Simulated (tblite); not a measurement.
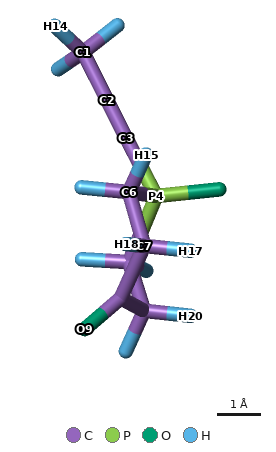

Starting structure of C$_{8}$H$_{11}$O$_{2}$P. A stick model, seen from a free direction.

Theory: tblite, GFN2-xTB geometry optimisation, gas phase.

```xyz
22

C     4.4480   -0.0970   -0.0514
C     2.9918   -0.0978   -0.3035
C     1.8232   -0.1148   -0.5025
P     0.0470   -0.1168   -0.8307
O    -0.0955   -0.3722   -2.2847
C    -0.7261   -1.3558    0.2074
C    -2.2352   -1.2190    0.1540
C    -2.6435    0.1807    0.5871
O    -3.3326    0.3586    1.5857
C    -2.1814    1.3347   -0.2719
C    -0.6606    1.4092   -0.2610
H     4.9862   -0.3240   -0.9668
H     4.7625    0.8870    0.3193
H     4.7154   -0.8415    0.6990
H    -0.4231   -2.3485   -0.1095
H    -0.3786   -1.2211    1.2540
H    -2.6123   -1.3916   -0.8522
H    -2.7073   -1.9585    0.8236
H    -2.6098    2.2687    0.1136
H    -2.5491    1.1832   -1.2865
H    -0.3142    1.6170    0.7654
H    -0.3154    2.2391   -0.8897
```

> What does the optimiser find from here?

Over 42 geometry steps the energy falls by 28.8 kJ/mol. O5 moves most after the best rigid fit: 0.17 Å. By element the largest moves are O 0.17 Å, H 0.14 Å, C 0.06 Å, P 0.06 Å. Some distances before and after: P4–C11 1.776 → 1.837 Å, P4–C6 1.792 → 1.837 Å, C3–P4 1.806 → 1.767 Å, C1–C2 1.478 → 1.441 Å. Among the angles between lasting bonds that change: C3–P4–O5 105.8° → 115.4°, P4–C11–C10 110.7° → 106.6°, P4–C6–C7 110.3° → 106.6°.

Step by step:

```
step  E − E(0), kJ/mol
   0              0.00
   1              5.22
   2            -19.87
   3            -21.33
   4            -23.21
   5            -24.47
   6            -24.96
   7            -25.43
   8            -26.12
   9            -26.45
  10            -26.93
  12            -27.55
  13            -27.76
  15            -28.07
  17            -28.27
  18            -28.32
  20            -28.39
  22            -28.47
  23            -28.52
  25            -28.59
  27            -28.63
  29            -28.67
  30            -28.69
  32            -28.71
  34            -28.74
  35            -28.74
  37            -28.75
  39            -28.76
  40            -28.76
  42            -28.77
```

Final geometry:

```xyz
22

C     4.3837   -0.0938   -0.0536
C     2.9649   -0.1036   -0.3075
C     1.7731   -0.1055   -0.4848
P     0.0524   -0.1338   -0.8850
O    -0.2618   -0.3662   -2.2984
C    -0.6894   -1.3652    0.2581
C    -2.2066   -1.2020    0.1500
C    -2.6292    0.1796    0.6031
O    -3.2883    0.3623    1.5945
C    -2.1489    1.3155   -0.2755
C    -0.6252    1.4371   -0.2166
H     4.9244   -0.3171   -0.9727
H     4.6886    0.8874    0.3093
H     4.6311   -0.8438    0.6972
H    -0.3918   -2.3661   -0.0642
H    -0.3459   -1.2071    1.2806
H    -2.4947   -1.3356   -0.8964
H    -2.7185   -1.9488    0.7618
H    -2.6221    2.2439    0.0538
H    -2.4397    1.1110   -1.3096
H    -0.2806    1.6099    0.8032
H    -0.2860    2.2613   -0.8488
```

The end point in the same view:

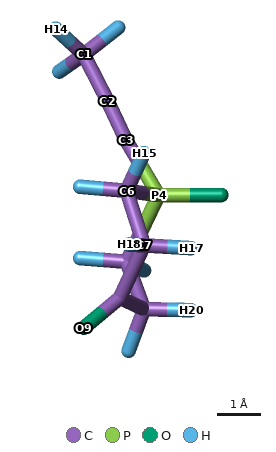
